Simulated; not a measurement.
The calculation's input:

```
crystal:
  periodic: [false, false, false]
  atoms:
    - {symbol: Si, position_ang: [-0.230814, -0.223171, -2.010002]}
    - {symbol: O, position_ang: [0.973436, 0.304284, -1.013990]}
    - {symbol: H, position_ang: [-0.707274, -1.579455, -1.624063]}
    - {symbol: H, position_ang: [-1.330674, 0.757610, -1.871447]}
    - {symbol: H, position_ang: [0.221369, -0.281469, -3.427356]}
    - {symbol: H, position_ang: [1.778739, -0.212706, -0.976134]}
    - {symbol: F, position_ang: [0.269944, 1.473892, 1.934459]}
    - {symbol: C, position_ang: [-0.139360, 0.249595, 2.180925]}
    - {symbol: F, position_ang: [-1.125454, -0.065216, 1.364471]}
    - {symbol: F, position_ang: [0.858572, -0.596869, 2.015390]}
    - {symbol: F, position_ang: [-0.568383, 0.173405, 3.427747]}
basis:
  gaussian: {orbitals: "def2-TZVPPD.json"}
hamiltonian: {xc: pbe0, dispersion: d4}
output: {orbitals: {seedname: orbitals}}
```

Command:

```sh
dft run in.yaml --threads 2 --pin off --events-out ev --progress --plain --max-ram 22528MiB --backend cuda --devices 0, --max-vram 18GiB
```

Geometry: PBE0-D4/def2-TZVP.

Level of theory: RKS PBE0-D4/def2-TZVPPD.

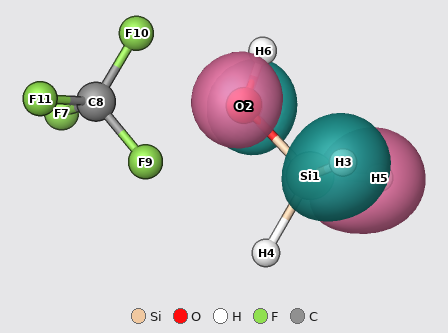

H4OSi···CF4. One frontier orbital at ±0.15 Å⁻³ᐟ² (teal and pink are the two phases), seen at a tilt.

### Which orbital is it: HOMO or LUMO?

The HOMO, at −8.81 eV. Its weight (Hirshfeld) is mainly on O2 (about 40 %), Si1 (about 25 %), H3 (about 15 %) and H5 (about 15 %).

The PBE0-D4/def2-TZVPPD run behind this (11 atoms in its input) took 2.8 s (wall time) on one NVIDIA H100 GPU, with 2 threads of AMD EPYC 7R13. The host and GPU were shared with other jobs. The program was a development build.
